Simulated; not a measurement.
# CH₄F₂OSi: what the fields show

```
atom    x (Å)    y (Å)    z (Å)
  Si  -0.0773  -0.0458   0.1795
   H   0.6641   0.1454   1.4424
   F   0.9598  -0.0953  -1.1389
   O  -1.1855   1.1976   0.0102
   C  -2.1273   1.4690  -1.0504
   H  -2.8625   0.6619  -1.1262
   H  -2.6304   2.3996  -0.7900
   H  -1.6081   1.5866  -2.0068
   F  -0.8431  -1.5383   0.1431
```

Method: RKS PBE0/6-31G.

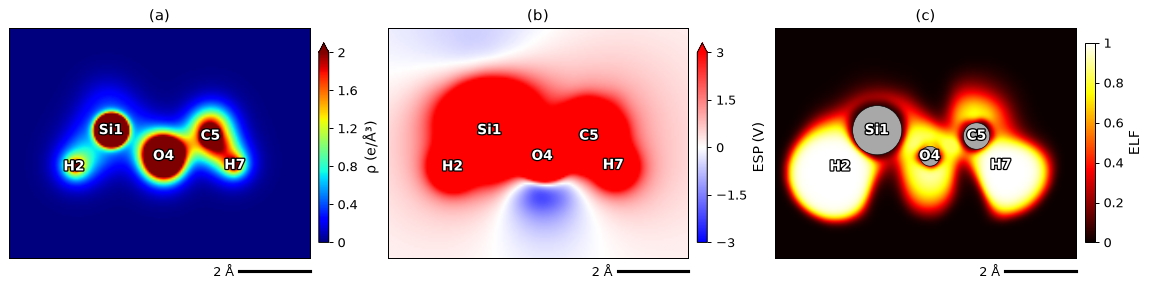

Figure 1. (a) total electron density; (b) molecular electrostatic potential; (c) ELF on the plane of atoms O4, C5 and H7. Grey discs cover the atomic cores in the ELF map.

**Interpret the plot.**

- The plane passes through Si, H, O and C nuclei.
- C–O (1.44 Å): ρ at the midpoint is about 1.7 e/Å³, with its minimum of 1.4 e/Å³ about 0.5 Å from C; the ELF peaks at about 0.80 between the atoms: a shared but strongly polarised pair.
- Si–O (1.67 Å): ρ is about 0.91 e/Å³ halfway; the ELF peaks at about 0.85 between the atoms (a polar covalent bond).
- C–H (1.09 Å): the density is about 1.9 e/Å³ at the midpoint; the ELF climbs to about 1 towards the hydrogen, as it does in any bond to H; an ordinary covalent bond to hydrogen.
- Si–H (1.48 Å): ρ at the midpoint is about 0.72 e/Å³; the ELF climbs to about 1 towards the hydrogen.
- The ELF also peaks beside O4, away from the bonds: lone-pair regions.
- In this plane, outside the dense part of the molecule, the potential is most negative (−2.1 V) near O4.

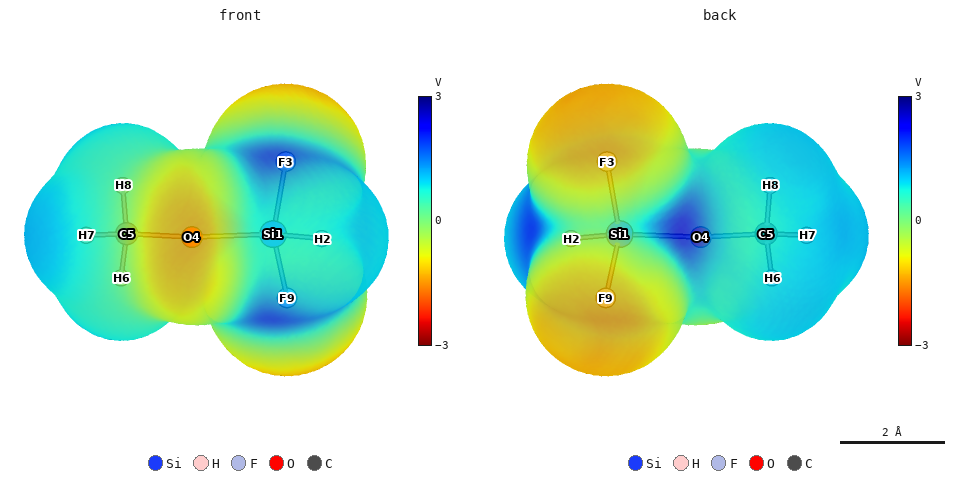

Figure 2. The electrostatic potential painted on the density surface at 0.002 e/bohr³, seen from the front and from behind; the colour scale runs from red (negative) to blue (positive).

**Where is the surface potential most negative and most positive?**

The most negative region (about −1.4 V, or −32 kcal/mol for a unit charge) lies over F3, O4 and F9, the most positive (about +2.0 V, or +46 kcal/mol for a unit charge) over Si1.

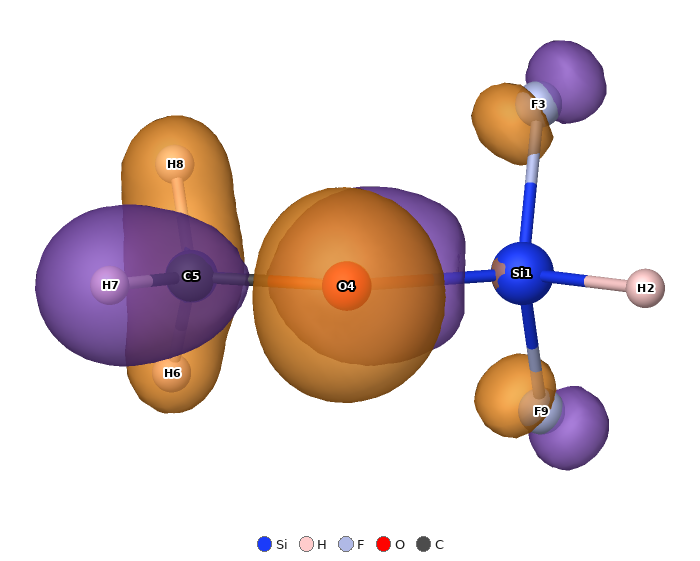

Figure 3. The HOMO−1 at ±0.15 Å⁻³ᐟ² (orange and purple are the two phases), seen across its widest extent.

**Where does this orbital lie, and at what energy?**

It lies mainly on O4 (about 60 %), C5 (about 15 %), H7 (about 10 %) and Si1 (about 5 %). Its energy is −9.37 eV.

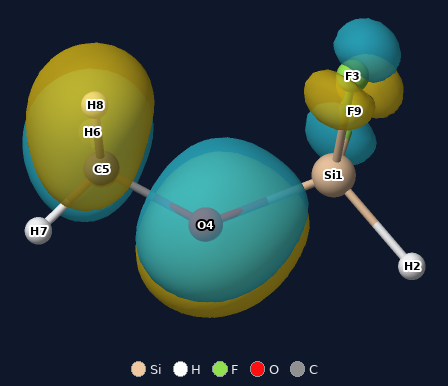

Figure 4. The HOMO at ±0.1 Å⁻³ᐟ² (yellow and cyan are the two phases), seen from one side.

**Where does this orbital lie, and at what energy?**

It lies mainly on O4 (about 60 %), C5 (about 15 %), H6 (about 5 %) and H8 (about 5 %). Its energy is −9.00 eV.

Timing: the PBE0/6-31G relaxation behind this (9 atoms in its input) took 35 s of wall time on one thread of Intel Xeon Platinum 8488C (Sapphire Rapids), with a peak memory of 0.17 GiB. Command: `dft run input.yaml --threads 1 --pin off --max-ram 2048MiB --backend cpu --events-out ev --progress --plain --runs-dir out`. The host was shared, so the time is rough. The program was a development build.
